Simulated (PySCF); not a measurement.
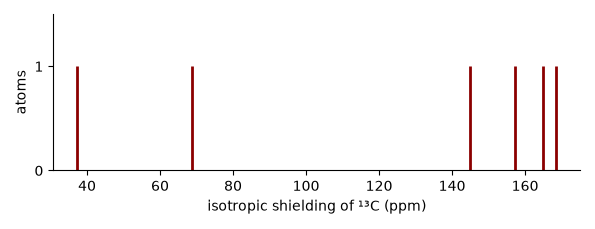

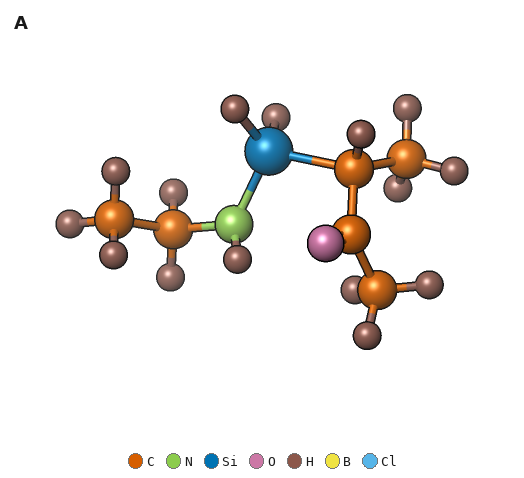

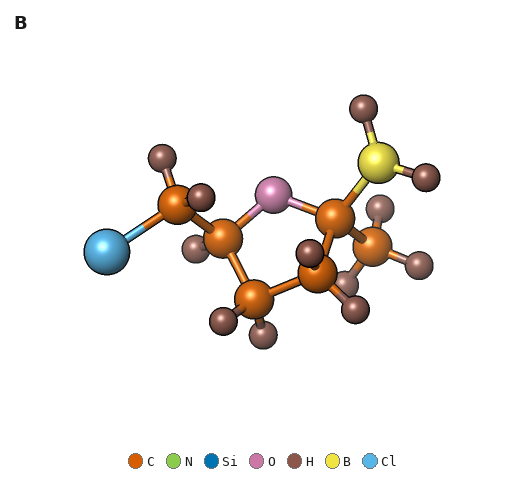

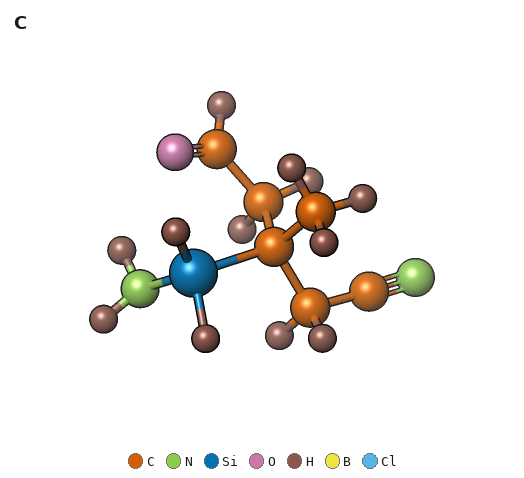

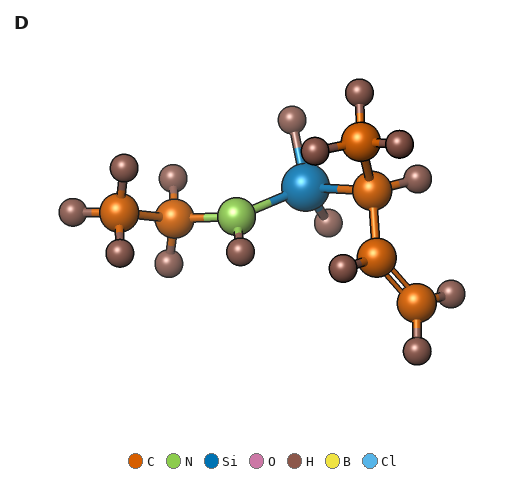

The sticks are computed shieldings of one of the molecules, for one fixed geometry (GFN2-xTB) with near-equal lines merged to their mean. Low shielding means a high chemical shift. Method: GIAO PBE0/pcSseg-1 NMR shielding, non-relativistic, gas phase (PySCF 2.14.0).

**Which molecule gives this pattern?**

D, `C=C[C@H](C)[SiH2]NCC`. Its 6 C atoms give lines at 37.3, 68.6, 145.0, 157.2, 164.8, 168.5 ppm.

The geometry is semi-empirical. Around B, Si such bond lengths and angles can be off by a tenth of an ångström or more and by several degrees, and values that hang on the shape move with them.

Run times: 4 timed runs behind this (PBE0/pcSseg-1 NMR shielding; inputs of 21 to 24 atoms) took 95 s to 2.1 min of wall time each, on one thread of Arm Neoverse N1. The hosts were shared with other jobs.
